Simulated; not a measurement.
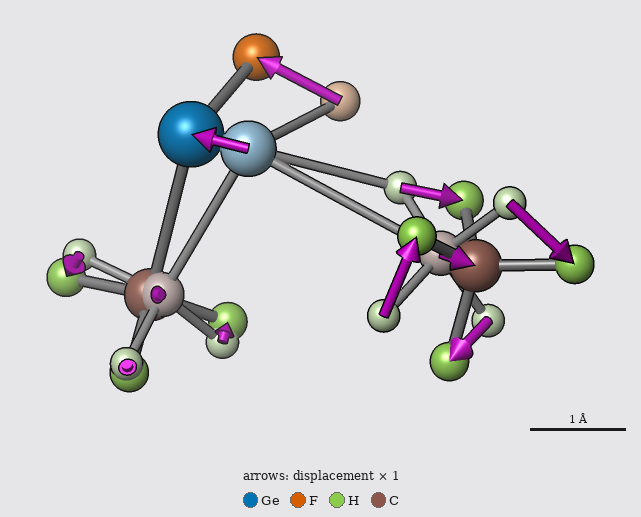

This is a relaxation of C$_{2}$H$_{7}$FGe (started from a transition state, displaced along its imaginary mode). The starting structure is drawn faded, the final one solid; purple arrows show the displacements, at their true length. The two geometries are superimposed by the best rigid fit.

The picture is a ball-and-stick view, seen from a free direction.

These are results of an electronic-structure code, RKS PBE0-D4/def2-TZVP, not measurements.

The input:
```yaml
crystal:
  periodic: [false, false, false]
  atoms:
    - {symbol: Ge, position_ang: [-1.008323, -0.349596, 0.846114]}
    - {symbol: F, position_ang: [-0.205213, -1.941147, 0.170643]}
    - {symbol: H, position_ang: [-0.375396, -0.862716, -0.741076]}
    - {symbol: C, position_ang: [0.722298, 0.445950, 1.425443]}
    - {symbol: C, position_ang: [-0.567706, 0.024499, -1.386933]}
    - {symbol: H, position_ang: [0.940802, 0.023884, 2.410736]}
    - {symbol: H, position_ang: [0.654920, 1.530637, 1.543827]}
    - {symbol: H, position_ang: [1.542030, 0.199741, 0.751851]}
    - {symbol: H, position_ang: [-0.619157, 1.083110, -1.026314]}
    - {symbol: H, position_ang: [0.357435, -0.002054, -1.982915]}
    - {symbol: H, position_ang: [-1.441789, -0.152307, -2.011275]}
basis:
  gaussian: {orbitals: def2-TZVP}
hamiltonian: {xc: pbe0, dispersion: d4}
relax: {f_tol: 0.005, max_steps: 200}
```

Launched with:
```bash
dft run in.yaml --threads 8 --pin off --events-out ev --progress --plain --max-ram 19148MiB
```

### Describe the change and its energy.

F2 moves most after the best rigid fit: 1.00 Å. By element the largest moves are F 1.00 Å, H 0.96 Å, Ge 0.63 Å, C 0.40 Å. Among the contacts that change: Ge1–H3 1.784 → 3.011 Å, Ge1–C5 2.307 → 3.314 Å, Ge1–F2 1.906 → 1.770 Å, C5–H9 1.120 → 1.094 Å. Bonds break, among them: Ge1–C5 (2.31 → 3.31 Å), Ge1–H3 (1.78 → 3.01 Å). Bond angles that change, for instance: H3–C5–H9 125.0° → 110.4°, H3–C5–H10 98.6° → 109.9°, H9–C5–H10 103.6° → 109.6°. Over 37 accepted moves (44 points after the start) the energy falls by 1.190 eV. The largest force component goes from 2 to 0.0049 eV/Å. The line search rejected the trial steps at points 15, 17, 23, 26, 32, 33, 43 of the run, counted from 0. The forces were under the threshold at step 34 (counted from 0), but the run went on from there.

Timing: the PBE0-D4/def2-TZVP run behind this (11 atoms in its input) needed 64 s of wall time on 8 threads of Arm Neoverse V1. The host was shared, and the program was a development build.
